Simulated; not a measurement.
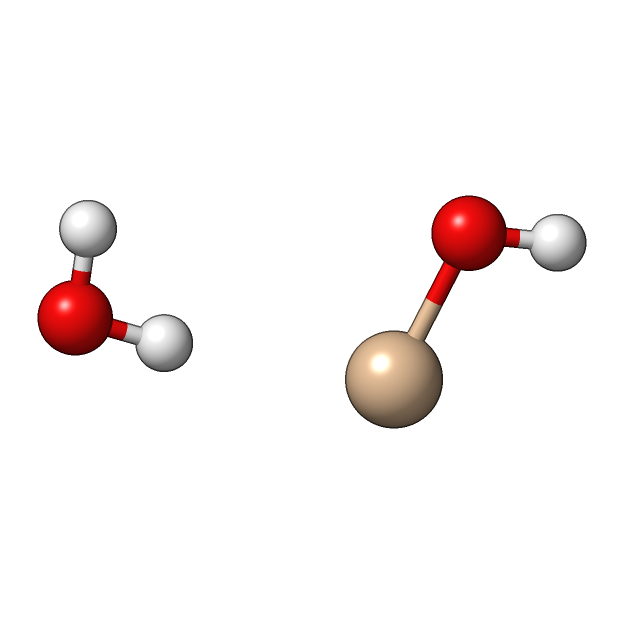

Ball-and-stick drawing of a structure. Colours: oxygen red, silicon light orange, hydrogen white.

The species has charge −1 and is a spin singlet. The geometry was computed by an optimisation with PBE0-D4/def2-TZVPD. No frequency run is at hand to confirm it as a minimum.

Question: Give the formula.

Answer: H₃O₂Si⁻, 6 atoms: 3 hydrogen, 2 oxygen and 1 silicon. Judged by distances it falls into 2 fragments: HOSi, H2O.

Question: What is the point group of this geometry?

Answer: Cs.

Question: How many bonds of each kind are drawn?

Answer: 3 O–H, 1 O–Si. Sticks follow a distance rule.

Question: How many sets of symmetry-equivalent atoms are there?

Answer: 6: 1 O, 1 Si, 1 O, 1 H, 1 H, 1 H.

The PBE0-D4/def2-TZVPD run behind this (6 atoms in its input) needed 28 s (wall time) on 2 threads of Arm Neoverse V2. The host was shared with other jobs. The program was a development build.
